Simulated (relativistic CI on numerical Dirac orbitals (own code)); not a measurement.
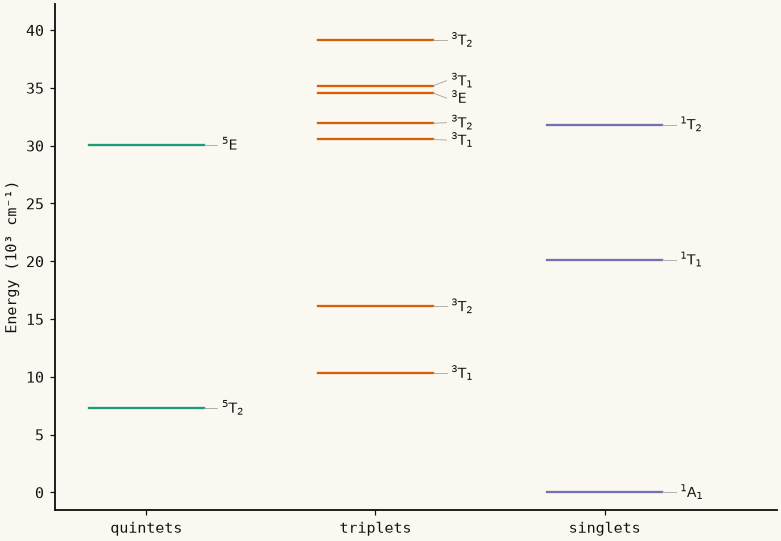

Terms of a d⁶ ion in a cubic field. Parametric ligand-field model of a d shell (Racah B and C, crystal field, no spin-orbit coupling), computed by exact diagonalisation.

Question: Estimate 10Dq, B and C, and say whether the site is octahedral or tetrahedral.

Answer: Octahedral, |10Dq| = 22,770 cm⁻¹, B = 990 cm⁻¹, C = 4,530 cm⁻¹. The ground term is ¹A₁, low spin, with 0.1 electrons in the e pair. Lowest spin-allowed bands: ¹T₁ at 20,100 cm⁻¹ and ¹T₂ at 31,800 cm⁻¹. Lowest spin-forbidden terms: ⁵T₂ at 7,290 cm⁻¹ and ³T₁ at 10,300 cm⁻¹.
